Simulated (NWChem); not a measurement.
Excited-state calculation of SF₂ (part 1 of 4)

SF₂ (sulfur difluoride), computed with TDDFT (HSE06 (ITYH form))/6-31G**, RKS (NWChem 7.3.0).

The geometry comes from this level: GFN2-xTB.

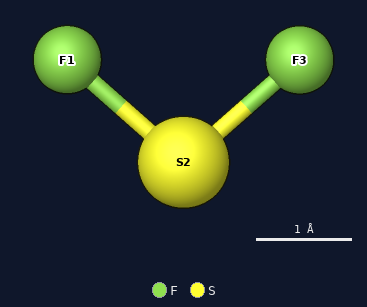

Fig. 1: The input geometry (ball-and-stick view, seen on its broad side; atoms are numbered from 1 in the order of the input).

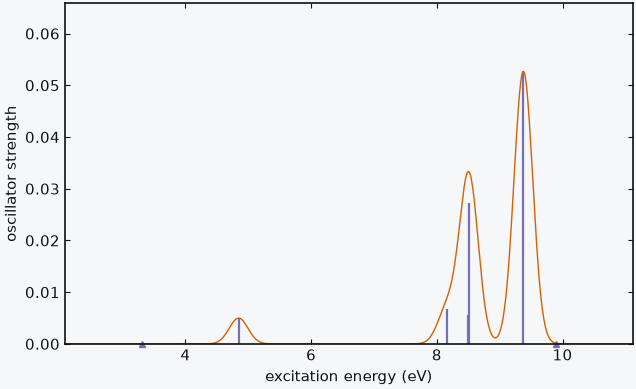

Fig. 2: Computed excitations as sticks (degenerate states added up, dark ones marked on the axis), with a Gaussian envelope of 0.35 eV full width at half maximum, scaled to the tallest. Of the 8 states the lowest lies at 3.31 eV (f = 0.000); the strongest line is at 9.38 eV, or 132 nm (f = 0.053, summed over 2 states that lie within 0.004 eV).

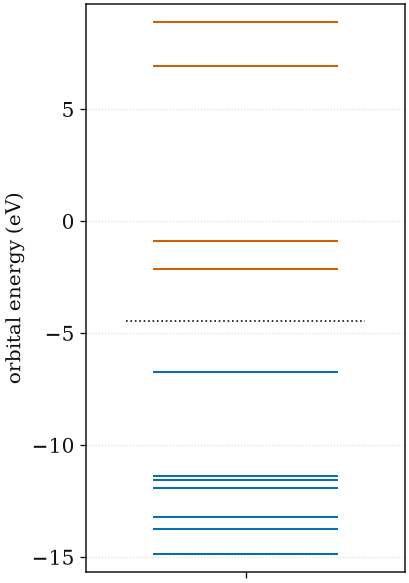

Fig. 3: Orbital energies near the frontier; the dotted line parts filled from empty levels, and levels within 0.02 eV of each other stand side by side. Highest filled −6.74 eV, lowest empty −2.14 eV, 4.60 eV apart.

The input that produced these results follows, with the program's output.

The input
```
start run
title "F2S excited"
memory 2200 mb
geometry units angstrom noautosym nocenter noautoz
  F        0.454740       1.131520       0.375070
  S       -0.626960       0.131720      -0.328340
  F        0.172220      -1.263230      -0.046730
end
basis cartesian
  * library 6-31G**
end
dft
  xc xpbe96 1.0 xcampbe96 -0.25 cpbe96 1.0 srhfexch 0.25
  cam 0.11 cam_alpha 0.0 cam_beta 1.0
  grid coarse
  convergence energy 1e-05
  direct
  mulliken
end
tddft
  rpa
  nroots 8
  notriplet
end
task tddft energy
```

Launched with:
```bash
nwchem run.nw > run.out
```

Output
```
Northwest Computational Chemistry Package (NWChem) 7.3.0
             --------------------------------------------------------

           Job information
           ---------------

    nwchem branch   = 7.3.0
    use scalapack   = T
    input           = run.nw
    prefix          = run.
    data base       = ./run.db
    status          = startup
    nproc           =        1

           Memory information
           ------------------

    heap     =     72089596 doubles =      550.0 Mbytes
    stack    =     72089601 doubles =      550.0 Mbytes
    global   =    144179200 doubles =     1100.0 Mbytes (distinct from heap & stack)
    total    =    288358397 doubles =     2200.0 Mbytes
    verify   = yes
    hardfail = no

           Directory information
           ---------------------

  0 permanent = .
  0 scratch   = .

                                NWChem Input Module
                                -------------------

                                    -----------

 Scaling coordinates for geometry "geometry" by  1.889725989
 (inverse scale =  0.529177249)

                             Geometry "geometry" -> ""
                             -------------------------

 Output coordinates in angstroms (scale by  1.889725989 to convert to a.u.)

  No.       Tag          Charge          X              Y              Z
 ---- ---------------- ---------- -------------- -------------- --------------
    1 F                    9.0000     0.45474000     1.13152000     0.37507000
    2 S                   16.0000    -0.62696000     0.13172000    -0.32834000
    3 F                    9.0000     0.17222000    -1.26323000    -0.04673000

      Atomic Mass
      -----------

      F                 18.998400
      S                 31.972070

 Effective nuclear repulsion energy (a.u.)     110.8809061594

            Nuclear Dipole moment (a.u.)
            ----------------------------
        X                 Y               Z
 ---------------- ---------------- ----------------
    -8.2934782406     1.7425730258    -4.3433084176

            XYZ format geometry
            -------------------
     3
 geometry
 F                     0.45474000     1.13152000     0.37507000
 S                    -0.62696000     0.13172000    -0.32834000
 F                     0.17222000    -1.26323000    -0.04673000

 ==============================================================================
                                internuclear distances
 ------------------------------------------------------------------------------
       center one      |      center two      | atomic units |  angstroms
 ------------------------------------------------------------------------------
    2 S                |   1 F                |     3.08463  |     1.63232
    3 F                |   2 S                |     3.08430  |     1.63214
 ------------------------------------------------------------------------------
                         number of included internuclear distances:          2
 ==============================================================================

 ==============================================================================
                                 internuclear angles
 ------------------------------------------------------------------------------
        center 1       |       center 2       |       center 3       |  degrees
 ------------------------------------------------------------------------------
    1 F                |   2 S                |   3 F                |    97.16
 ------------------------------------------------------------------------------
                            number of included internuclear angles:          1
 ==============================================================================

 Summary of "ao basis" -> "" (cartesian)
 ------------------------------------------------------------------------------
       Tag                 Description            Shells   Functions and Types
 ---------------- ------------------------------  ------  ---------------------
 *                          6-31G**                   on all atoms

  pbe96 is a nonlocal functional; adding pw91lda local functional.

                                 NWChem DFT Module
                                 -----------------

                      Basis "ao basis" -> "ao basis" (cartesian)
                      -----
  [basis functions not shown]

 Summary of "ao basis" -> "ao basis" (cartesian)
 ------------------------------------------------------------------------------
       Tag                 Description            Shells   Functions and Types
 ---------------- ------------------------------  ------  ---------------------
 F                          6-31G**                  6       15   3s2p1d
 S                          6-31G**                  8       19   4s3p1d

 Summary of "ao basis" -> "ao basis" (cartesian)
 ------------------------------------------------------------------------------
       Tag                 Description            Shells   Functions and Types
 ---------------- ------------------------------  ------  ---------------------
 F                          6-31G**                  6       15   3s2p1d
 S                          6-31G**                  8       19   4s3p1d

  int_init: cando_txs set to always be  F
  Caching 1-el integrals

            General Information
            -------------------
          SCF calculation type: DFT
          Wavefunction type:  closed shell.
          No. of atoms     :     3
          No. of electrons :    34
           Alpha electrons :    17
            Beta electrons :    17
          Charge           :     0
          Spin multiplicity:     1
          Use of symmetry is: off; symmetry adaption is: off
          Maximum number of iterations:  50
          This is a Direct SCF calculation.
          AO basis - number of functions:    49
                     number of shells:    20
          Convergence on energy requested:  1.00D-05
          Convergence on density requested:  1.00D-05
          Convergence on gradient requested:  5.00D-04

              XC Information
              --------------
                     Hartree-Fock (Exact) Exchange  0.250
          PerdewBurkeErnzerhof Exchange Functional  1.000
                     CAM-PBE96 Exchange Functional -0.250
            Perdew 1991 LDA Correlation Functional  1.000 local
           PerdewBurkeErnz. Correlation Functional  1.000 non-local

           Range-Separation Parameters
           ---------------------------
           Alpha           :  0.00
           Beta            :  1.00
           Gamma           :  0.11
           Short-Range HF  :     T

             Grid Information
             ----------------
          Grid used for XC integration:  coarse
          Radial quadrature: Mura-Knowles
          Angular quadrature: Lebedev.
          Tag              B.-S. Rad. Rad. Pts. Rad. Cut. Ang. Pts.
          ---              ---------- --------- --------- ---------
          F                   0.50       35           6.0       302
          S                   1.00       70           5.0       302
          Grid pruning is: on
          Number of quadrature shells:   140
          Spatial weights used:  Erf1

          Convergence Information
          -----------------------
          Convergence aids based upon iterative change in
          total energy or number of iterations.
          Levelshifting, if invoked, occurs when the
          HOMO/LUMO gap drops below (HL_TOL):  1.00D-02
          DIIS, if invoked, will attempt to extrapolate
          using up to (NFOCK): 10 stored Fock matrices.

                    Damping( 0%)  Levelshifting(0.5)       DIIS
                  --------------- ------------------- ---------------
          dE  on:    start            ASAP                start
          dE off:    2 iters         50 iters            50 iters

      Screening Tolerance Information
      -------------------------------
          Density screening/tol_rho:  1.00D-10
          AO Gaussian exp screening on grid/accAOfunc:  12
          CD Gaussian exp screening on grid/accCDfunc:  20
          XC Gaussian exp screening on grid/accXCfunc:  20
          Schwarz screening/accCoul:  1.00D-08

      Superposition of Atomic Density Guess
      -------------------------------------

 Sum of atomic energies:        -596.20034500

      Non-variational initial energy
      ------------------------------

 Total energy =    -596.356894
 1-e energy   =   -1049.137957
 2-e energy   =     341.900157
 HOMO         =      -0.222949
 LUMO         =      -0.028739

   Time after variat. SCF:      0.2

     ---------------------------------------------
      Total Density - Mulliken Population Analysis
     ---------------------------------------------

    Atom       Charge   Shell Charges
 -----------   ------   -------------------------------------------------------
    1 F    9     9.49   2.00  0.99  3.37  0.86  2.18  0.10
    2 S   16    15.01   2.00  2.00  5.97  1.32  2.15  0.53  0.94  0.10
    3 F    9     9.49   2.00  0.99  3.37  0.86  2.18  0.10
   Time prior to 1st pass:      0.2

 Grid_pts file          = ./run.gridpts.0
 Record size in doubles =  12289        No. of grid_pts per rec  =   3070
 Max. records in memory =     17        Max. recs in file   = *********

           Memory utilization after 1st SCF pass:
           Heap Space remaining (MW):       38.33            38325580
          Stack Space remaining (MW):       72.09            72089212

   convergence    iter        energy       DeltaE   RMS-Dens  Diis-err    time
 ---------------- ----- ----------------- --------- --------- ---------  ------
 d= 0,ls=0.0,diis     1   -597.4420183465 -7.08D+02  2.80D-02  7.00D-01     0.6
 d= 0,ls=0.0,diis     2   -597.3645805515  7.74D-02  1.61D-02  1.59D+00     1.0
 d= 0,ls=0.0,diis     3   -597.5169552457 -1.52D-01  2.57D-03  4.33D-02     1.5
 d= 0,ls=0.0,diis     4   -597.5202990669 -3.34D-03  6.83D-04  1.60D-03     2.0
 d= 0,ls=0.0,diis     5   -597.5204593506 -1.60D-04  4.61D-05  3.00D-06     2.4
 d= 0,ls=0.0,diis     6   -597.5204597042 -3.54D-07  1.06D-05  2.98D-07     2.8
 d= 0,ls=0.0,diis     7   -597.5204597300 -2.58D-08  4.23D-06  1.29D-07     3.2

         Total DFT energy =     -597.520459729978
      One electron energy =    -1048.700603696700
           Coulomb energy =      386.625924087956
    Exchange-Corr. energy =      -46.326686280616
 Nuclear repulsion energy =      110.880906159381

 Numeric. integr. density =       34.000030963695

     Total iterative time =      3.1s

                       DFT Final Molecular Orbital Analysis
                       ------------------------------------

 Vector    1  Occ=2.000000D+00  E=-8.916562D+01
              MO Center= -6.3D-01,  1.3D-01, -3.3D-01, r^2= 3.6D-03
   Bfn.  Coefficient  Atom+Function         Bfn.  Coefficient  Atom+Function
  ----- ------------  ---------------      ----- ------------  ---------------
    16      0.996148  2 S  s

 Vector    2  Occ=2.000000D+00  E=-2.480475D+01
              MO Center=  1.7D-01, -1.3D+00, -4.7D-02, r^2= 1.2D-02
   Bfn.  Coefficient  Atom+Function         Bfn.  Coefficient  Atom+Function
  ----- ------------  ---------------      ----- ------------  ---------------
    35      0.993235  3 F  s

 Vector    3  Occ=2.000000D+00  E=-2.480467D+01
              MO Center=  4.5D-01,  1.1D+00,  3.8D-01, r^2= 1.2D-02
   Bfn.  Coefficient  Atom+Function         Bfn.  Coefficient  Atom+Function
  ----- ------------  ---------------      ----- ------------  ---------------
     1      0.993235  1 F  s

 Vector    4  Occ=2.000000D+00  E=-8.119013D+00
              MO Center= -6.2D-01,  1.3D-01, -3.3D-01, r^2= 7.6D-02
   Bfn.  Coefficient  Atom+Function         Bfn.  Coefficient  Atom+Function
  ----- ------------  ---------------      ----- ------------  ---------------
    17      1.023977  2 S  s                 16     -0.280219  2 S  s
    21      0.062737  2 S  s

 Vector    5  Occ=2.000000D+00  E=-6.060794D+00
              MO Center= -6.3D-01,  1.3D-01, -3.3D-01, r^2= 6.8D-02
   Bfn.  Coefficient  Atom+Function         Bfn.  Coefficient  Atom+Function
  ----- ------------  ---------------      ----- ------------  ---------------
    19      0.969314  2 S  py                20      0.170687  2 S  pz
    18      0.114275  2 S  px                23      0.030883  2 S  py

 Vector    6  Occ=2.000000D+00  E=-6.056469D+00
              MO Center= -6.3D-01,  1.3D-01, -3.3D-01, r^2= 6.8D-02
   Bfn.  Coefficient  Atom+Function         Bfn.  Coefficient  Atom+Function
  ----- ------------  ---------------      ----- ------------  ---------------
    18      0.863139  2 S  px                20      0.452025  2 S  pz
    19     -0.181355  2 S  py                22      0.026265  2 S  px

 Vector    7  Occ=2.000000D+00  E=-6.041540D+00
              MO Center= -6.3D-01,  1.3D-01, -3.3D-01, r^2= 6.8D-02
   Bfn.  Coefficient  Atom+Function         Bfn.  Coefficient  Atom+Function
  ----- ------------  ---------------      ----- ------------  ---------------
    20      0.866211  2 S  pz                18     -0.473942  2 S  px
    19     -0.096657  2 S  py

 Vector    8  Occ=2.000000D+00  E=-1.256281D+00
              MO Center=  2.0D-01, -4.5D-02,  1.0D-01, r^2= 1.6D+00
   Bfn.  Coefficient  Atom+Function         Bfn.  Coefficient  Atom+Function
  ----- ------------  ---------------      ----- ------------  ---------------
     2      0.344315  1 F  s                 36      0.345341  3 F  s
     6      0.317462  1 F  s                 40      0.318377  3 F  s
    21      0.190169  2 S  s                  1     -0.152779  1 F  s
    35     -0.153227  3 F  s                 17     -0.103798  2 S  s
    22      0.074611  2 S  px                38      0.054581  3 F  py
```

The NWChem run behind this (3 atoms in its input) needed 19 s of wall time on one thread of AMD EPYC 7B13 (Zen 3). The host was shared with other jobs.
